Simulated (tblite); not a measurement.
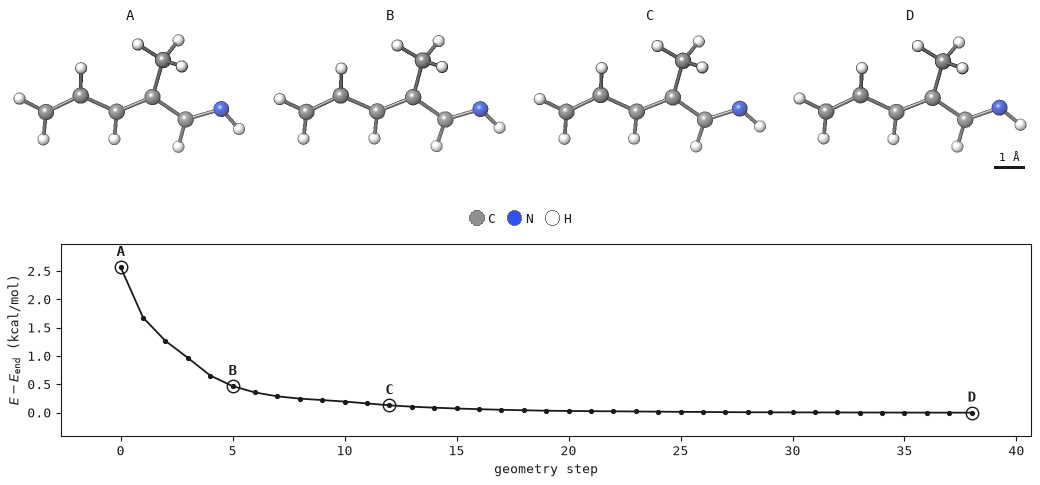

Frames of a relaxation of C₆H₉N, marked on the history of the run. Style: ball-and-stick. Shown at a tilt.

Method: tblite, GFN2-xTB geometry optimisation, gas phase. 

Q: Describe the path.

A: The atom that moves furthest after the best rigid fit is an H atom (0.17 Å). Largest moves by element: H 0.17 Å, N 0.09 Å, C 0.05 Å. Some distances before and after: C–C 1.486 → 1.455 Å, C–C 1.515 → 1.494 Å, C–N 1.284 → 1.263 Å, C–H 1.099 → 1.081 Å. Among the angles between lasting bonds that change: C–N–H 110.3° → 115.4°, N–C–H 119.6° → 124.3°, C–C–N 124.1° → 120.7°. The energy falls by 2.57 kcal/mol in 38 geometry steps. From step 0 to 5: an H atom moves most (0.07 Å), energy −2.10 kcal/mol. From step 5 to 12: an H atom moves most (0.06 Å), energy −0.34 kcal/mol. From step 12 to 38: an H atom moves most (0.07 Å), energy −0.13 kcal/mol.

```csv
step,"E − E(0), kcal/mol"
0,0.00
1,-0.89
2,-1.30
3,-1.60
4,-1.92
5,-2.10
6,-2.21
7,-2.28
8,-2.32
9,-2.35
10,-2.38
11,-2.41
13,-2.47
14,-2.48
16,-2.51
17,-2.52
19,-2.54
20,-2.54
22,-2.55
23,-2.55
25,-2.56
26,-2.56
28,-2.56
29,-2.57
31,-2.57
32,-2.57
34,-2.57
35,-2.57
37,-2.57
38,-2.57
```
